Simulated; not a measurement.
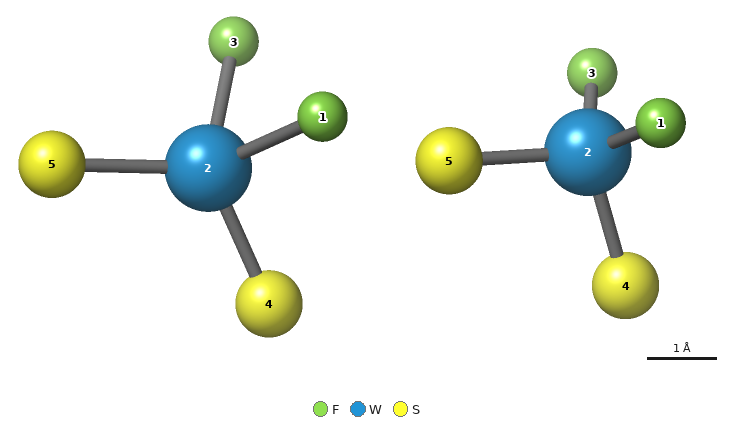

Two geometries of WS₂F₂ (coarse preliminary run), drawn at one scale. One is the start of a relaxation, the other its converged end. The picture is a ball-and-stick view, seen at a tilt.

The calculation used RKS PBE-D4/def2-SVP. Settings: force threshold 0.03 eV/Å; at most 200 steps.

Q: Which geometry has the lower energy?

A: The right one is the relaxed one. The start comes from a force field. The energy falls by 419.6 kJ/mol in 6 geometry steps. The largest force component goes from 4 to 0.013 eV/Å. The atom that moves furthest after the best rigid fit is F3 (0.48 Å). Largest moves by element: F 0.48 Å, S 0.47 Å, W 0.31 Å. Among the contacts that change: W2–F3 2.378 → 1.866 Å, F1–W2 2.212 → 1.866 Å, W2–S5 2.355 → 2.140 Å, W2–S4 2.241 → 2.140 Å. Among the angles between lasting bonds that change: F1–W2–F3 87.5° → 117.1°, F1–W2–S5 126.6° → 108.1°, F3–W2–S4 119.1° → 108.0°.

Run time: the run behind this (5 atoms in its input) took 10 s on 4 threads of Arm Neoverse V1. Command: `dft run in.yaml --threads 4 --pin off --events-out ev --progress --plain --max-ram 10444MiB`. The host was shared, so the time is rough. The program was a development build.
